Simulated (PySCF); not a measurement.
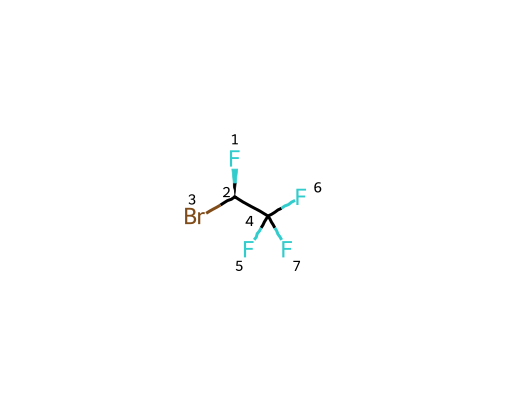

Skeletal drawing with numbered atoms; wedges and dashes mark any stereocentres. The configuration is that of a computed structure (PBE0-D3(BJ)/def2-TZVP).

Give the R/S and E/Z labels.

Answer. C2: R.

Give a SMILES with the stereochemistry.

Answer. F[C@H](Br)C(F)(F)F

Cost: the PBE0-D3(BJ)/def2-TZVP geometry optimisation behind this (8 atoms in its input) took 2.6 min of wall time on one thread of Intel Xeon Platinum 8375C, with a peak memory of 1.1 GiB. The host was shared, so the time is rough.
